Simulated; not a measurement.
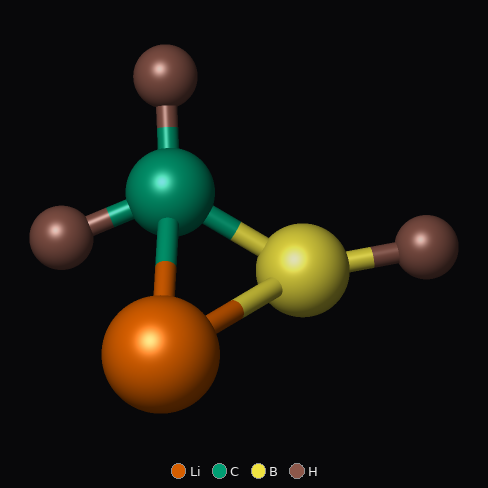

The picture shows a molecular structure as a ball-and-stick model. Every bond is drawn as one stick, whatever its order.

The species is neutral and a spin doublet. The geometry was computed by an optimisation with PBE0-D4/def2-TZVP. No frequency run is at hand to confirm it as a minimum.

Identify the structure.

The molecule is CH3BLi. This geometry has C1 symmetry. It is an open-shell species.

More results for the same structure follow; atom numbers are the same in all pictures, views and colours differ.

### Shape

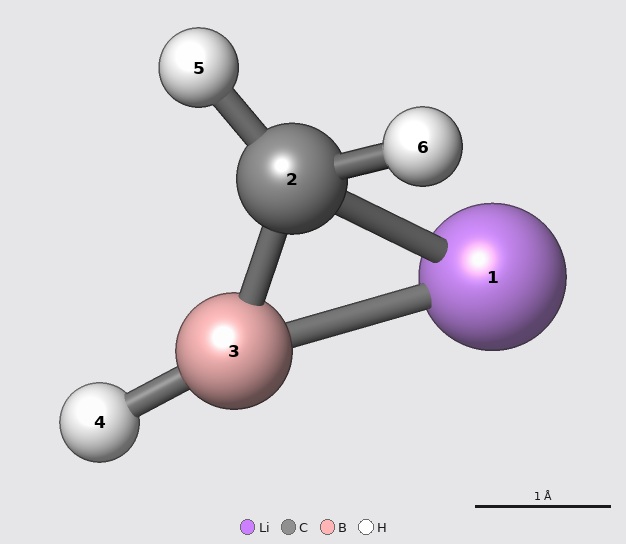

No frequency run is at hand to confirm it as a minimum.

Which atoms are bonded, and how long are the bonds?

```tsv
bond	length (Å)
Li1–C2	2.031
Li1–B3	2.117
C2–B3	1.438
C2–H5	1.091
C2–H6	1.100
B3–H4	1.191
```

### Electronic properties

No frequency run is at hand to confirm it as a minimum. Properties computed with UHF-CCSD(T), frozen core/def2-TZVPP.

Predict the main results.

- ⟨S²⟩ of the determinant: 0.781
- T1 diagnostic: 0.018

### Dipole moment

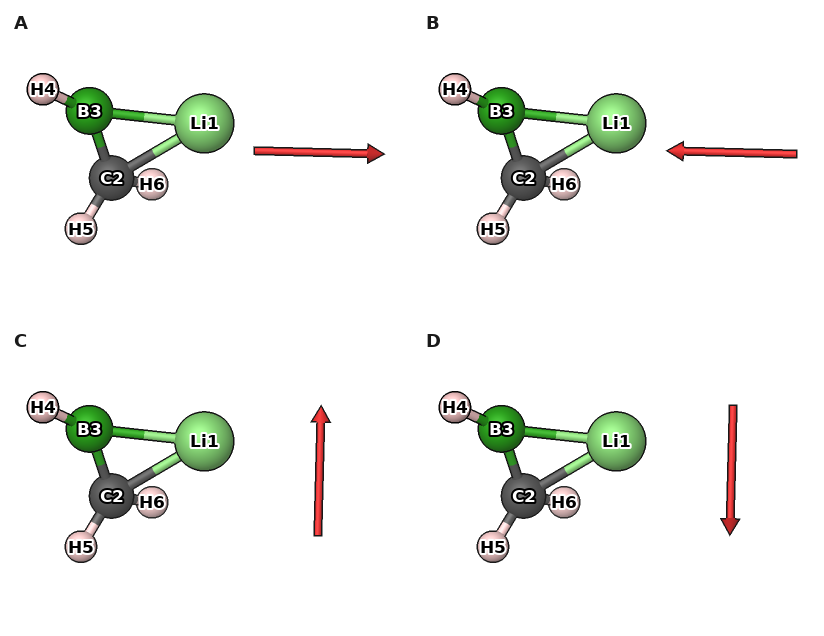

The same molecule four times, each with an arrow. No frequency run is at hand to confirm it as a minimum. Properties computed with UKS PBE0-D4/def2-TZVP.

Question: Which arrow points along the dipole moment, from the negative to the positive end?

Answer: A. The dipole moment is 5.21 D; it points from the side of H4 to the side of Li1 (the outermost atoms at the two ends).

### Charges

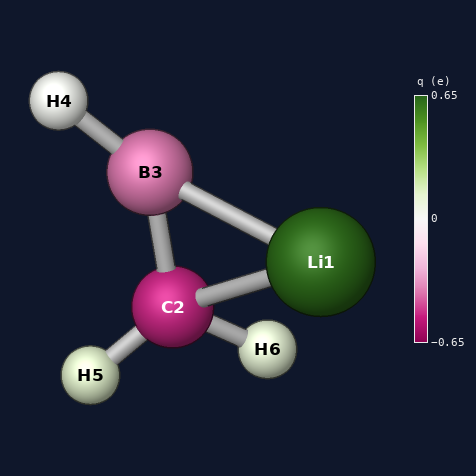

Atoms are coloured by their Mulliken charges. No frequency run is at hand to confirm it as a minimum. Method: UKS PBE0-D4/def2-TZVP.

Give the Mulliken charges atom by atom.

```
atom  value (e)
 Li1       0.62
  C2      −0.50
  B3      −0.38
  H4       0.02
  H5       0.13
  H6       0.10
```

Mulliken values depend strongly on the basis set and can even reverse the polarity of a bond.

Wall times with 6 atoms in the input: CCSD(T)/def2-TZVPP, 9 s; PBE0-D4/def2-TZVP, 15 s. They ran on 2 threads of Intel Xeon 6975P-C. Launch command: `dft run in.yaml --threads 2 --pin off --events-out ev --progress --plain --max-ram 4352MiB`. The times give a sense of scale, and aren't a controlled comparison. The hosts were shared, so the times are rough. The program was a development build.
